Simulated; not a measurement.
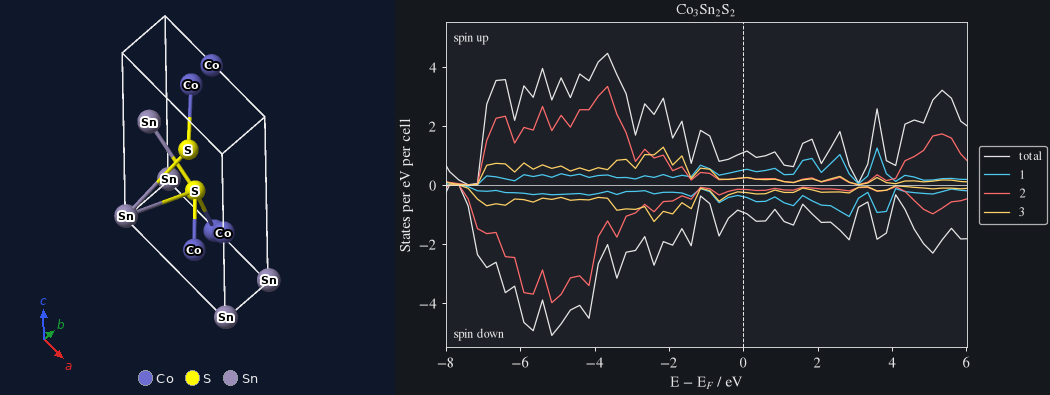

Density of states, beside the structure. Energies are counted from the Fermi level. The partial curves are projected on Löwdin-orthogonalised atomic shells. Spin-down states are drawn negative.

Structure: Co3Sn2S2, space group P1 (No. 1), 7 atoms in the cell, a distorted cell.

Method: DFT with r2SCAN, PAW plane waves, Ueff = 6.82 eV on Co d, spin-polarised, 4×4×4 k mesh, Fermi-Dirac smearing of 0.1 eV.

### Assign each number in the legend. The candidates: Co 3d, S 3p, Sn 5p.

1 is Sn 5p; 2 is Co 3d; 3 is S 3p.

### Metal or insulator, and how many states lie at the Fermi level?

It is a metal. The density of states at the Fermi level is about 2 per eV and cell (mean within 0.25 eV), or 0.29 per atom.

This magnetic state lies 19 meV an atom above the lowest one found. The cell is at 13 GPa in this functional.

The run behind this (7 atoms in its input) took 7.4 min (wall time) on one thread of Intel Xeon 6975P-C (Granite Rapids). The host was shared with other jobs. The program was a development build.
